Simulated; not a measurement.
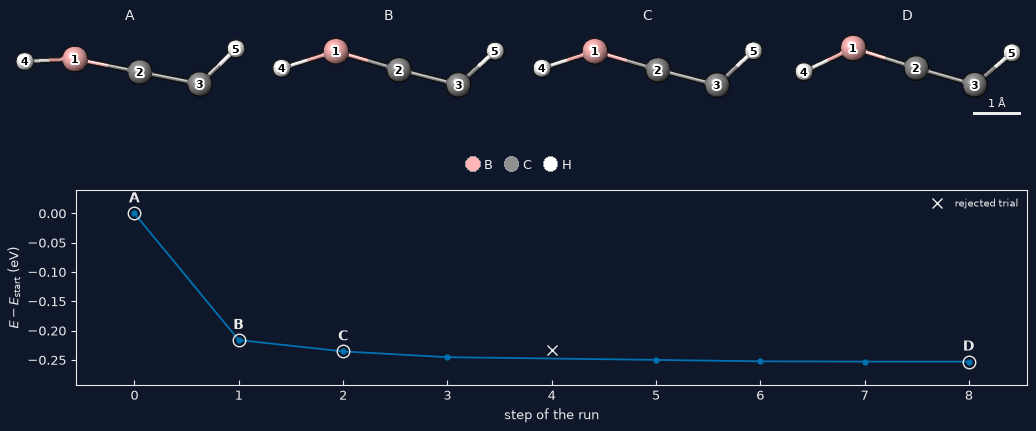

Frames of a relaxation of C2H2B (charge −1), marked on the history of the run. A ball-and-stick model, seen at a tilt.

The calculation used RKS PBE-D4/def2-SVPD.

Input
```yaml
crystal:
  periodic: [false, false, false]
  atoms:
    - {symbol: B, position_ang: [-1.995651, -0.644227, 0.574789]}
    - {symbol: C, position_ang: [-0.686566, -0.221744, 0.197838]}
    - {symbol: C, position_ang: [0.523297, 0.168928, -0.150719]}
    - {symbol: H, position_ang: [-2.803935, -0.891882, 1.354432]}
    - {symbol: H, position_ang: [0.716304, 0.919846, -0.931128]}
basis:
  gaussian: {orbitals: def2-SVPD}
total_charge: -1
hamiltonian: {xc: pbe, dispersion: d4}
relax: {f_tol: 0.03, max_steps: 250}
```

Command:
```bash
dft run in.yaml --threads 2 --pin off --events-out ev --progress --plain --max-ram 4352MiB
```

### Describe the path.

After 7 accepted moves (8 points after the start) the energy has fallen by 0.253 eV. The largest force component goes from 1.6 to 0.022 eV/Å. The line search rejected the trial step at point 4 of the run, counted from 0. The atom that moves furthest after the best rigid fit is B1 (0.24 Å). By element the largest moves are B 0.24 Å, H 0.23 Å, C 0.11 Å. Near-neighbour distances that change, for instance: B1–H4 1.150 → 1.213 Å, C3–H5 1.100 → 1.115 Å, C2–C3 1.318 → 1.312 Å. Bond angles that change, for instance: C2–B1–H4 152.6° → 133.3°, C2–C3–H5 123.4° → 119.8°. Cost: 7 s on 2 threads of Arm Neoverse V1 (shared host). From step 0 to 1: B1 moves most (0.19 Å), energy −0.216 eV. From step 1 to 2: H4 moves most (0.03 Å), energy −0.019 eV. From step 2 to 8: H4 moves most (0.10 Å), energy −0.017 eV.
